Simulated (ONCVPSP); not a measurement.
## Pseudopotential generation for Re

- system: rhenium (Re, Z = 75), core [Kr] 4d10, reference valence 4f14 5s2 5p6 5d5 6s1.75 6p0.25, valence charge 29.
- method: ONCV potential, PBE, scalar-relativistic, made with ONCVPSP 4.0.1

## Outcome

- outcome: ended with an error
- hardware: 1 CPU thread, shared host

## What went wrong

The generator stopped with the message “ERROR pspot: first pseudo wave function has node, program will stop”. In words: the optimised pseudo-wave of the first projector has a node, so the radial equation cannot be inverted for a potential. It was at work on the s channel when it stopped.

## The input
```
# ATOM AND REFERENCE CONFIGURATION
# atsym  z   nc   nv     iexc    psfile
  Re 75.00    9    6        4      upf
#
#   n    l    f
    1    0    2.00
    2    0    2.00
    2    1    6.00
    3    0    2.00
    3    1    6.00
    3    2   10.00
    4    0    2.00
    4    1    6.00
    4    2   10.00
    4    3   14.00
    5    0    2.00
    5    1    6.00
    5    2    5.00
    6    0    1.75
    6    1    0.25
#
# PSEUDOPOTENTIAL AND OPTIMIZATION
# lmax
    3
#
#   l,   rc,      ep,       ncon, nbas, qcut
    0    1.35    0.00    4    9   10.20
    1    1.95    0.00    4    9    6.40
    2    1.80    0.00    5    8    5.10
    3    0.80    0.00    4    9   22.90
#
# LOCAL POTENTIAL
# lloc, lpopt,  rc(5),   dvloc0
    4    5    0.75    6.00
#
# VANDERBILT-KLEINMAN-BYLANDER PROJECTORs
# l, nproj, debl
    0    2    1.40
    1    2    2.00
    2    3    1.40
    3    2    2.50
#
# MODEL CORE CHARGE
# icmod, fcfact, rcfact
    3    3.50    1.60
#
# LOG DERIVATIVE ANALYSIS
# epsh1, epsh2, depsh
   -5.00    5.00    0.04
#
# OUTPUT GRID
# rlmax, drl
    6.00    0.01
#
# TEST CONFIGURATIONS
# ncnf
    4
# nvcnf
#   n    l    f
    6
    4    3   14.00
    5    0    2.00
    5    1    6.00
    5    2    5.00
    6    0    2.00
    6    1    0.00
#
    6
    4    3   14.00
    5    0    2.00
    5    1    6.00
    5    2    5.00
    6    0    1.00
    6    1    0.00
#
    6
    4    3   14.00
    5    0    2.00
    5    1    6.00
    5    2    5.00
    6    0    0.00
    6    1    0.00
#
    6
    4    3   14.00
    5    0    2.00
    5    1    6.00
    5    2    3.00
    6    0    0.00
    6    1    0.00
#
```

Command:
```bash
oncvpsp.x < Re.dat > Re.out
```

## Log (extracts)
```
ONCVPSP  (Optimized Norm-Conservinng Vanderbilt PSeudopotential)
scalar-relativistic version 4.0.1

#   n    l    f        energy (Ha)
    1    0    2.00    -2.6337553E+03
    2    0    2.00    -4.5665046E+02
    2    1    6.00    -3.9846547E+02
    3    0    2.00    -1.0573585E+02
    3    1    6.00    -8.8582090E+01
    3    2   10.00    -6.9151995E+01
    4    0    2.00    -2.2079007E+01
    4    1    6.00    -1.6453679E+01
    4    2   10.00    -9.3997168E+00
    4    3   14.00    -1.5712460E+00
    5    0    2.00    -3.1494794E+00
    5    1    6.00    -1.7442486E+00
    5    2    5.00    -2.1238032E-01
    6    0    1.75    -2.2975635E-01
    6    1    0.25    -5.6998317E-02

Reference configufation results
  iterations    30
  all-electron total energy (Ha)   -1.66921844D+04

Begin loop to  construct optimized pseudo wave functions
and semi-local pseudopoentials for all angular momenta

Calculating optimized projector #   1

 for l=   0

    Fraction of norm inside rc  0.834140
    Optimizing pswf for qcut=  10.21 a_B^-1,  ecut=  52.12 Ha
    Residual kinetic energy error=  1.69D-07 Ha
 ERROR pspot:  first pseudo wave function has node,          program will stop
 ERROR pspot: try changing psp parameters for this l
```

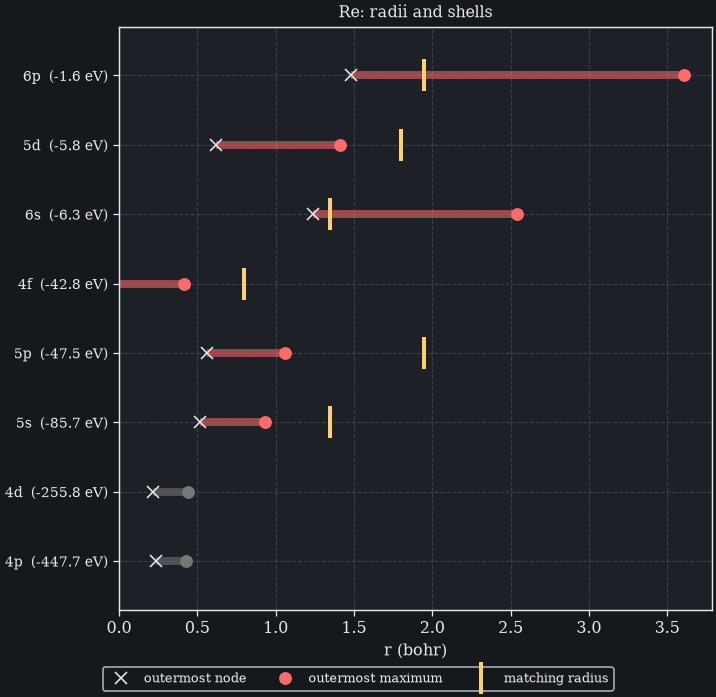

*Outer shells of the all-electron reference atom: each bar runs from the outermost node (or the nucleus) to the outermost maximum of u(r); the tick is the radius chosen for the pseudo-wave. Shells without a tick have no pseudo-wave of their own. Levels, nodes and maxima are from ld1.x, scalar-relativistic.*

- Radii against the shells: 5s: 1.35 bohr, outside the maximum; 5p: 1.95 bohr, outside the maximum; 4f: 0.80 bohr, outside the maximum; 6s: 1.35 bohr, between node and maximum; 5d: 1.80 bohr, outside the maximum; 6p: 1.95 bohr, between node and maximum.

Cost: the ONCVPSP run behind this lasted 0.32 s of wall time on one thread (processor not recorded).
